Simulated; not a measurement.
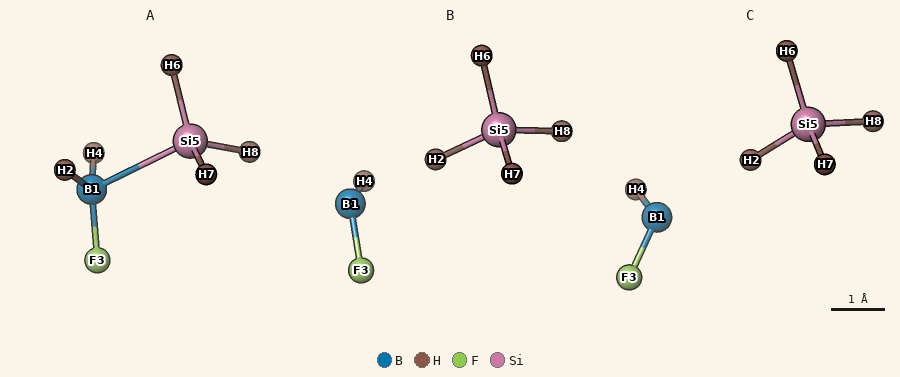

3 geometries from one relaxation of BSiH₅F (multiplicity 2), in shuffled order. The picture is a ball-and-stick view, seen from a free direction.

The run was meant to prepare an end point of a later path (reaction) calculation, from a guessed geometry; whether the relaxed structure still is that end point isn't judged here.

All numbers below come from an electronic-structure code, UKS BLYP-D4/def2-SVP. (collinear spin; force threshold 0.03 eV/Å; at most 50 steps)

### Order the frames from highest to lowest energy.

C, B, A. They are steps 0, 14, 26, at +101.1 kJ/mol, +90.8 kJ/mol relative to the last. After 26 geometry steps the energy has fallen by 101.1 kJ/mol. Largest force component: 0.59 eV/Å at the start, 0.026 eV/Å at the end. The forces were under the threshold at step 3 (counted from 0), but the run went on from there. The largest move after the best rigid fit is that of H2, 1.73 Å. Largest moves by element: H 1.73 Å, F 1.34 Å, B 1.07 Å, Si 0.63 Å. Some distances before and after: B1–Si5 3.878 → 2.251 Å, B1–H2 2.396 → 1.236 Å, H2–Si5 1.482 → 2.459 Å, B1–F3 1.319 → 1.363 Å. New bonds form, among them: B1–H2 (2.40 → 1.24 Å), B1–Si5 (3.88 → 2.25 Å). Bonds break, among them: H2–Si5 (1.48 → 2.46 Å). Among the angles between lasting bonds that change: H6–Si5–H7 109.0° → 112.0°, F3–B1–H4 119.7° → 117.0°, H7–Si5–H8 109.0° → 111.1°.

Limits of the set-up: the start holds two separate molecules, 2.4 Å apart at their closest, whose relative position is a soft coordinate.

A run of the BLYP-D4/def2-SVP relaxation behind this (8 atoms in its input) took 54 s of wall time on 2 threads of Intel Xeon Platinum 8259CL (Skylake/Cascade Lake), with a peak memory of 0.19 GiB. Command: `dft run input.yaml --threads 2 --pin off --max-ram 3072MiB --backend cpu --events-out ev --progress --plain --runs-dir out`. The host was shared with other jobs. The program was a development build.
